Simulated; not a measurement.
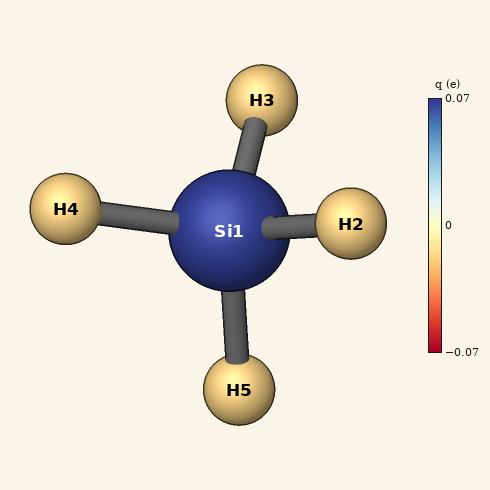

Atoms are coloured by their Mulliken charges. The geometry was computed by an optimisation with PBE0-D4/def2-TZVP. No frequency run is at hand to confirm it as a minimum. Level of theory: RKS PBE0-D4/def2-TZVP.

Give the Mulliken charges atom by atom.

| atom | value (e) |
| --- | --- |
| Si1 | 0.07 |
| H2 | −0.02 |
| H3 | −0.02 |
| H4 | −0.02 |
| H5 | −0.02 |

Mulliken values depend strongly on the basis set and can even reverse the polarity of a bond.

Timing: the PBE0-D4/def2-TZVP relaxation behind this (5 atoms in its input) took 0.85 s (wall time) on 4 threads of Intel Xeon Platinum 8488C. The host was shared, and the program was a development build.
